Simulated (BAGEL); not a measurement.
# B3LYP/def2-SVP (density fitting with qzvpp-jkfit) run of AlNH2BrCl (SMILES [NH2][Al]([Cl])[Br])

Aim: the energy change on altering one bond length of AlNH2BrCl at B3LYP/def2-SVP (density fitting with qzvpp-jkfit), from 2 runs. 

The calculation is run with BAGEL 1.2.2.

4 further runs of the same task are left out: 2 for a known fault of the program, 2 set aside as unsound or not needed. Runs told in other sessions of the task aren't counted.

### Step 1. The system as given

AlNH2BrCl: 6 atoms, total charge 0, spin state singlet. As SMILES, `[NH2][Al]([Cl])[Br]`. Geometry: relaxed at PBE0-D4/def2-TZVP.

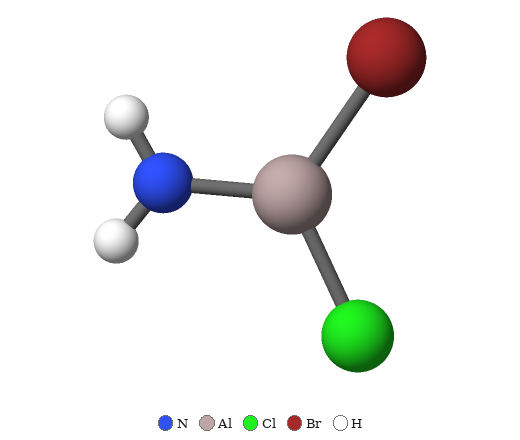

The structure, seen from a chosen angle (nitrogen blue, aluminium light grey, chlorine green, bromine red, hydrogen white).

### Step 2. A single-point energy at B3LYP/def2-SVP (density fitting with qzvpp-jkfit)

dft.json reads:

```json
{ "bagel" : [

{
  "title" : "molecule",
  "basis" : "svp",
  "df_basis" : "qzvpp-jkfit",
  "angstrom" : "true",
  "geometry" : [
    { "atom" : "N", "xyz" : [   -0.060200,    1.030300,   -0.052300 ] },
    { "atom" : "Al", "xyz" : [    0.078100,   -0.708400,    0.049200 ] },
    { "atom" : "Cl", "xyz" : [    1.403900,   -1.566700,    1.407100 ] },
    { "atom" : "Br", "xyz" : [   -1.169000,   -2.010900,   -1.279100 ] },
    { "atom" : "H", "xyz" : [    0.466800,    1.676700,    0.511400 ] },
    { "atom" : "H", "xyz" : [   -0.677500,    1.514900,   -0.682400 ] }
  ]
},
{ "title" : "ks", "xc_func" : "b3lyp" },
{ "title" : "print", "file" : "orbitals.molden", "orbitals" : "true" }

]}
```

The run is started by

```
$ BAGEL_NUM_THREADS=1 BAGEL dft.json > dft.out
```

The program printed:

```text
* using 1 threads per process

  ===============================================================
  ===============================================================

  *** Geometry ***

  { "atom" : "N", "xyz" : [     -0.113762,      1.946985,     -0.098833 ] },
  { "atom" : "Al", "xyz" : [      0.147588,     -1.338682,      0.092975 ] },
  { "atom" : "Cl", "xyz" : [      2.652987,     -2.960634,      2.659034 ] },
  { "atom" : "Br", "xyz" : [     -2.209090,     -3.800050,     -2.417149 ] },
  { "atom" : "H", "xyz" : [      0.882124,      3.168504,      0.966406 ] },
  { "atom" : "H", "xyz" : [     -1.280289,      2.862746,     -1.289549 ] },

  Number of auxiliary basis functions:      635

  Since a DF basis is specified, we compute 2- and 3-index integrals:
    o Being stored without compression. Storage requirement is 0.043 GB

  Number of basis functions:       92
  Number of electrons      :       74

    * METHOD: MOLECULE                             0.35

  *** Kohn-Sham DFT ***

    * Removing 10271 points whose weight is below 1.00e-10
    * Grid points: 79165

  === Nuclear Repulsion ===
   358.9739411467

       - DIIS with orbital gradients will be used.

  === KS iteration (b3lyp / svp) ===
      0      -3222.98054324          0.10404521           0.39
      1      -2835.54639322          0.22561139           0.37
      2      -3017.92868840          0.06692092           0.37
      3      -2864.10289911          0.21730634           0.37
      4      -2861.89562694          0.23225275           0.37
      5      -2863.90730383          0.23321615           0.37
      6      -2864.06414219          0.23314526           0.37
      7      -2851.24545413          0.22478838           0.37
      8      -2961.34736306          0.15724298           0.37
      9      -3247.57895615          0.11585411           0.37
     10      -3280.91211771          0.13807519           0.37
     11      -3321.78840879          0.09498312           0.38
     12      -3323.96095661          0.06737440           0.38
     13      -3331.65487365          0.03903831           0.38
     14      -3316.62563298          0.11108065           0.38
     15      -3328.38319821          0.07410111           0.37
     16      -3332.33005286          0.01183058           0.37
     17      -3332.38654935          0.00484176           0.36
     18      -3332.40492140          0.00124030           0.37
     19      -3332.40641817          0.00040435           0.37
     20      -3332.40653888          0.00008877           0.37
     21      -3332.40654635          0.00002249           0.37
     22      -3332.40654661          0.00000913           0.37
     23      -3332.40654664          0.00000225           0.37
     24      -3332.40654665          0.00000076           0.37
     25      -3332.40654665          0.00000040           0.37
     26      -3332.40654665          0.00000007           0.36
     27      -3332.40654665          0.00000003           0.37
     28      -3332.40654665          0.00000001           0.38
    * SCF iteration converged.

    * Permanent dipole moment:
           (    0.079767,    -0.968151,     0.059585) a.u.

    * METHOD: KS                                  11.07

    * METHOD: PRINT                                0.01

  ===============================================================
```

Run time: 12 s. Hardware: 1 thread of Arm Neoverse V2, shared host; peak memory 0.42 GiB.

### Step 3. The distorted shape, same level

input.json reads:

```json
{ "bagel" : [

{
  "title" : "molecule",
  "basis" : "svp",
  "df_basis" : "qzvpp-jkfit",
  "angstrom" : true,
  "geometry" : [
    { "atom" : "N", "xyz" : [    0.125007,    0.884907,    0.136747 ] },
    { "atom" : "Al", "xyz" : [    0.263307,   -0.853793,    0.238247 ] },
    { "atom" : "Cl", "xyz" : [    1.589107,   -1.712093,    1.596147 ] },
    { "atom" : "Br", "xyz" : [   -0.983793,   -2.156293,   -1.090053 ] },
    { "atom" : "H", "xyz" : [    0.652007,    1.531307,    0.700447 ] },
    { "atom" : "H", "xyz" : [   -0.677500,    1.514900,   -0.682400 ] }
  ]
},
{
  "title" : "ks",
  "xc_func" : "b3lyp"
},
{
  "title" : "print",
  "file" : "orbitals.molden",
  "orbitals" : true
}

]}
```

The run is started by

```
$ BAGEL_NUM_THREADS=1 BAGEL input.json > input.out
```

The program printed:

```text
* using 1 threads per process

  ===============================================================
  ===============================================================

  *** Geometry ***

  { "atom" : "N", "xyz" : [      0.236229,      1.672232,      0.258414 ] },
  { "atom" : "Al", "xyz" : [      0.497578,     -1.613435,      0.450222 ] },
  { "atom" : "Cl", "xyz" : [      3.002977,     -3.235387,      3.016281 ] },
  { "atom" : "Br", "xyz" : [     -1.859099,     -4.074803,     -2.059902 ] },
  { "atom" : "H", "xyz" : [      1.232115,      2.893751,      1.323653 ] },
  { "atom" : "H", "xyz" : [     -1.280289,      2.862746,     -1.289549 ] },

  Number of auxiliary basis functions:      635

  Since a DF basis is specified, we compute 2- and 3-index integrals:
    o Being stored without compression. Storage requirement is 0.043 GB

  Number of basis functions:       92
  Number of electrons      :       74

    * METHOD: MOLECULE                             0.36

  *** Kohn-Sham DFT ***

    * Removing 9919 points whose weight is below 1.00e-10
    * Grid points: 79517

  === Nuclear Repulsion ===
   357.5555771683

       - DIIS with orbital gradients will be used.

  === KS iteration (b3lyp / svp) ===
      0      -3223.64734197          0.10388353           0.41
      1      -2837.81976574          0.22677134           0.38
      2      -3019.00142314          0.06631420           0.38
      3      -2860.99302785          0.21539466           0.38
      4      -2865.32558273          0.23448201           0.39
      5      -2867.53018251          0.22966542           0.38
      6      -2867.66948580          0.23052194           0.37
      7      -2851.19973427          0.22536989           0.38
      8      -2962.08395747          0.15738601           0.38
      9      -3248.76024345          0.11373358           0.38
     10      -3281.07705023          0.13586575           0.38
     11      -3322.02709863          0.08869051           0.38
     12      -3323.53153846          0.06318654           0.38
     13      -3332.01299309          0.02656674           0.38
     14      -3322.43193791          0.07009815           0.38
     15      -3331.99510889          0.02584461           0.38
     16      -3332.32144400          0.00729890           0.38
     17      -3332.36067724          0.00261825           0.38
     18      -3332.36536124          0.00051360           0.38
     19      -3332.36558930          0.00014660           0.38
     20      -3332.36560246          0.00003990           0.38
     21      -3332.36560384          0.00001329           0.37
     22      -3332.36560396          0.00000233           0.38
     23      -3332.36560397          0.00000074           0.39
     24      -3332.36560397          0.00000022           0.38
     25      -3332.36560397          0.00000009           0.38
     26      -3332.36560397          0.00000002           0.38
     27      -3332.36560397          0.00000001           0.39
     28      -3332.36560397          0.00000000           0.38
    * SCF iteration converged.

    * Permanent dipole moment:
           (    0.109746,    -1.007177,     0.089809) a.u.

    * METHOD: KS                                  11.38

    * METHOD: PRINT                                0.01

  ===============================================================
```

Wall time 12 s (1 thread of Arm Neoverse V2, shared host); peak memory 0.42 GiB.

### Step 4. Results

At B3LYP/def2-SVP (density fitting with qzvpp-jkfit):

| quantity | value |
| --- | --- |
| first shape: total energy | -3332.40655 Eh |
| first shape: dipole moment | 2.47 D |
| first shape: HOMO energy | -7.49 eV |
| first shape: LUMO energy | -0.65 eV |
| first shape: HOMO–LUMO gap | 6.84 eV |
| distorted shape: total energy | -3332.36560 Eh |
| distorted shape: dipole moment | 2.59 D |
| distorted shape: HOMO energy | -7.39 eV |
| distorted shape: LUMO energy | -0.95 eV |
| distorted shape: HOMO–LUMO gap | 6.44 eV |
| energy change with the N1–H6 bond stretched from 1.006 to 1.308 Å | 1.114 eV |

In words: With the N1–H6 bond stretched from 1.006 to 1.308 Å the energy rises by 1.11 eV (26 kcal/mol). The first shape isn't relaxed at this level, so the change isn't measured from a minimum.
